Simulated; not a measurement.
Single-point calculation, with input and output: Y₃SiO

The run: single-point calculation of Y₃SiO (Pm-3m, 5 atoms in the cell). Method and program: DFT PBE, scalar-relativistic, plane waves, PAW, no spin polarisation.

The structure was made by a generator, so it may or may not be a known phase. Figures and captions count atoms from 1; the log counts them from 0 in places.

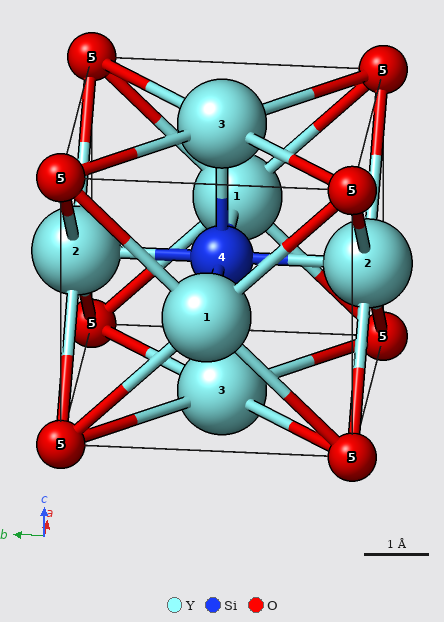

**Figure 1.** The input geometry (ball-and-stick view of the cell of the calculation, seen at an oblique angle; atoms are numbered from 1 in the order of the input).

## Summary

| quantity | value |
| --- | --- |
| outcome | converged |
| space group (tolerance 0.01 Å) | Pm-3m (221) |
| electrons treated | 43 |
| free energy | −12741.6779 eV |
| Fermi energy | 11.666 eV |
| gap on the k-point mesh | none (metallic) |
| pressure | 36.07 GPa |
| largest force (length of the vector) | under 0.001 eV/Å |
| hardware | 1 thread of Intel Xeon (Sapphire Rapids), 32 GiB of memory available, shared host |
| wall time | 1.3 s |
| peak memory | 0.39 GiB |

The cell holds an odd number of electrons but the run has no spin polarisation, so it comes out as a metal. The cell is under a pressure of 36 GPa at this level, so it is not at its equilibrium volume.

## Input
```yaml
crystal:
  lattice:
    - [4.63322261, 0.0, 0.0]
    - [0.0, 4.63322261, 0.0]
    - [0.0, 0.0, 4.63322261]
  atoms:
    - { symbol: "Y", position: [0.0, 0.5, 0.5] }
    - { symbol: "Y", position: [0.5, 0.0, 0.5] }
    - { symbol: "Y", position: [0.5, 0.5, 0.0] }
    - { symbol: Si, position: [0.5, 0.5, 0.5] }
    - { symbol: O, position: [0.0, 0.0, 0.0] }
basis:
  ecutwfc: 420
kpoints:
  mp_grid: { grid: [4, 4, 4] }
hamiltonian:
  xc: pbe
scf:
  occupations: { method: gaussian, width: 0.1 }
  lower_state_search: "off"
output:
  forces: true
  stress: true
  eigenvalues: true
```

Run as:
```bash
dft run input.yaml --threads 1 --pin off --max-ram 2560MiB --backend cpu --events-out ev --progress --plain --runs-dir out
```

## Log
```
Engine: dft, x86_64-unknown-linux-gnu
Pseudopotentials: kind: paw
Pseudopotential: Y, paw, valence charge 11, recommended cutoff 420 eV (normal), Y.paw
Pseudopotential: Si, paw, valence charge 4, recommended cutoff 420 eV (normal), Si.paw
Pseudopotential: O, paw, valence charge 6, recommended cutoff 420 eV (normal), O.paw
Functional definition: PBE
  parameter kappa = 0.804
  parameter beta = 0.06672455060314922
  exchange = pbe_x(kappa = kappa, mu = beta*pi^2/3)
  correlation = pbe_c(beta = beta)
Crystal: 5 atoms, lattice volume = 99.460 Å³
Basis set: ecut = 420 eV, 1935 PW (Γ), exchange–correlation on 64×64×64 points (8 copies of the dense FFT grid, shifted against one another)
Bands: 27, of which v1, the nominal top of the filled ones, is band 22 counted from 1 (21 counted from 0)
Symmetry: 48 space group operations
Space group: Pm-3m (ITA 221), of the structure as read, at distance tolerance 4.6e-5 Å
k-points: 10 of 64
Non-local potential: Y, projectors of the file, l = 0: 3, l = 1: 2, l = 2: 2, l = 3: 1
Non-local potential: Si, projectors of the file, l = 0: 2, l = 1: 2, l = 2: 2
Non-local potential: O, projectors of the file, l = 0: 2, l = 1: 2, l = 2: 1
PAW form: soft (Blöchl's): semilocal exchange-correlation on the pseudo side does not see the compensation charge
PAW one-centre angular grid: Y, 590 points (default); XC on 64 Gauss nodes
PAW one-centre angular grid: Si, 110 points (default); XC on 64 Gauss nodes
PAW one-centre angular grid: O, 110 points (default); XC on 64 Gauss nodes
Initial density: superposition of atomic densities (neutral atoms: chi_scale 0, normalization atom), corrected by the library's trained network
Initial wavefunctions: pseudopotential atomic-orbital guess
Functional: x = pbe(κ = 0.804, μ = 0.2195149727645171), c = pbe(β = 0.06672455060314922)
SCF iter   1: F=—  HF=-12741.701419 eV  |F-HF|=—  |Δ(HF+E_count)|=         —  Δρ=1.13e-2  dr2=1.66e-1  ethr=1.77e-3  ⟨swp⟩=5.1  Hψ=1121  notcnv=0
preconditioner: auto → Resta (q_TF=auto, 2.372 Å⁻¹)  ε∞=14.4  [insulator: Δε(μ)=0.156 eV  Ē_g=4.187 eV  σ=0.100 eV  W_gap=0.72  n_scr=26 (ndim 8)  ℏωp=15.4 eV  f_vac=0.000  D(μ)=4.09/eV (n_scr^D=32)  ε∞_Penn≈14.4]
SCF iter   2: F=—  HF=-12741.681273 eV  |F-HF|=—  |Δ(HF+E_count)|=   2.01e-2  Δρ=4.06e-3  dr2=2.73e-2  ethr=3.86e-4  ⟨swp⟩=1.4  Hψ=357  notcnv=0
SCF iter   3: F=—  HF=-12741.677878 eV  |F-HF|=—  |Δ(HF+E_count)|=   3.40e-3  Δρ=9.92e-4  dr2=1.55e-3  ethr=6.36e-5  ⟨swp⟩=2.0  Hψ=318  notcnv=0  defer=1
SCF iter   4: F=—  HF=-12741.677947 eV  |F-HF|=—  |Δ(HF+E_count)|=   6.98e-5  Δρ=1.66e-4  dr2=3.64e-5  ethr=3.61e-6  ⟨swp⟩=2.5  Hψ=408  notcnv=0  defer=1
SCF iter   5: F=—  HF=-12741.677933 eV  |F-HF|=—  |Δ(HF+E_count)|=   1.47e-5  Δρ=4.22e-5  dr2=1.78e-6  ethr=8.46e-8  ⟨swp⟩=2.4  Hψ=384  notcnv=0  defer=1
SCF iter   6: F=-12741.677933 eV  HF=-12741.677933 eV  |F-HF|=1.27e-11  |Δ(HF+E_count)|=   8.96e-8  Δρ=7.99e-6  dr2=7.34e-8  ethr=2.33e-10  ⟨swp⟩=5.1  Hψ=1222  notcnv=0
SCF 1 converged in 6 iterations: F = -12741.677933 eV  dr2 = 7.34e-8
  greatest PAW one-centre occupation: 0.993 electrons in one spin orbital (limit 2), on the Y atom at site 2 (counted from 0), in its partial waves of l = 0
SCF converged after 6 iterations
Free energy (F): -12741.677933 eV
Harris-Foulkes:  -12741.677933 eV  (|F-HF|=1.27e-11)
Internal energy: -12741.661361 eV  (E = F + TS)
E sigma→0 (E₀):  -12741.669647 eV
Entropy (-TS):   -0.016572 eV (-3.314 meV/atom)
Fermi energy:    11.665858 eV
--- Per-component energies (eV) ---
  E_band       = -247.186402
  E_kinetic    = 1165.408174
  E_local      = -2080.467948  (includes V_loc(G=0)·N_el)
  E_nonlocal   = 233.921551
  E_hartree    = 694.017712
  E_xc         = -662.043066
  E_vxc        = -755.340165  (∫ρ·V_xc dr)
  E_paw        = -9147.930069  (= ΣΔE_a)
  E_vpaw       = -198.747309  (= ΣTr[D̂ρ^β])
  E_aug_tail   = 0.002246  (compensation charges beyond the density's cutoff)
  E_ewald      = -2944.569960
  E_smearing   = -0.016572  (= −TS)
  E_closure    = 0.000000  (closes the sum)
  Σ components = -12741.677933   (vs F -12741.677933, Δ=0.00e0)
--- Forces (eV/Å), atoms counted from 1 ---
  atom   1  Y      0.00000000    -0.00000000     0.00000000
  atom   2  Y     -0.00000000    -0.00000000     0.00000000
  atom   3  Y     -0.00000000    -0.00000000    -0.00000000
  atom   4  Si     0.00000000     0.00000000     0.00000000
  atom   5  O     -0.00000000     0.00000000     0.00000000
  max |Σ_I F_I| component: 2.68e-29 eV/Å
--- Stress (GPa, compression-positive) ---
       36.066670      -0.000000       0.000000
        0.000000      36.066670       0.000000
        0.000000       0.000000      36.066670
  P = ⅓ Tr σ = 36.0667 GPa (360.667 kbar)
--- Band table (eV; the first three rows and the last of 10) ---
  k-point 0: bands = ["-30.7650", "-30.5344", "-30.5344", "-11.5217", "-11.5217", "-11.5217", "-10.6563", "-10.6563", "-10.6563", "-10.4641", "-10.4641", "-10.4641", "-5.6443", "1.9041", "8.6720", "8.6720", "8.6720", "9.4210", "9.7316", "9.7316", "9.7316", "10.6819", "10.6819", "12.7284", "12.7284", "12.7284", "14.5615"]
  k-point 1: bands = ["-30.7355", "-30.5629", "-30.5341", "-11.4554", "-11.4554", "-11.4325", "-10.6914", "-10.6914", "-10.6679", "-10.6408", "-10.5080", "-10.5080", "-5.6203", "2.5144", "7.9754", "8.5102", "8.5102", "9.8492", "9.8660", "10.1601", "10.1601", "10.7370", "11.2933", "11.3291", "12.4216", "12.4216", "14.5259"]
  k-point 2: bands = ["-30.6888", "-30.6086", "-30.5338", "-11.3736", "-11.3736", "-11.2775", "-10.8808", "-10.7557", "-10.7557", "-10.6793", "-10.5380", "-10.5380", "-5.5968", "3.3270", "7.6184", "8.3929", "8.3929", "8.3975", "10.0197", "10.6927", "10.6927", "11.4354", "11.8717", "11.9678", "11.9678", "12.2764", "14.0269"]
  k-point 9: bands = ["-30.6069", "-30.6069", "-30.6069", "-12.3218", "-11.1619", "-11.1619", "-11.1619", "-10.6590", "-10.6590", "-10.3579", "-10.3579", "-10.3579", "-5.6207", "6.8888", "6.8888", "6.8888", "6.9861", "8.4170", "8.4170", "8.4170", "11.2369", "12.9986", "12.9986", "12.9986", "13.1468", "13.1468", "13.1468"]
```

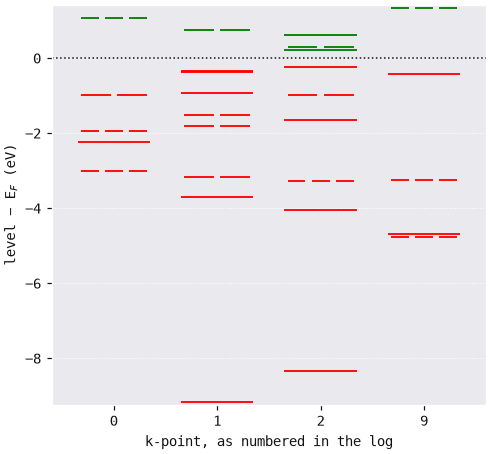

**Figure 2.** Kohn–Sham levels near the Fermi level (dotted) at the few k-points that the log prints; levels within 0.02 eV of each other stand side by side. The system is metallic on the full mesh.
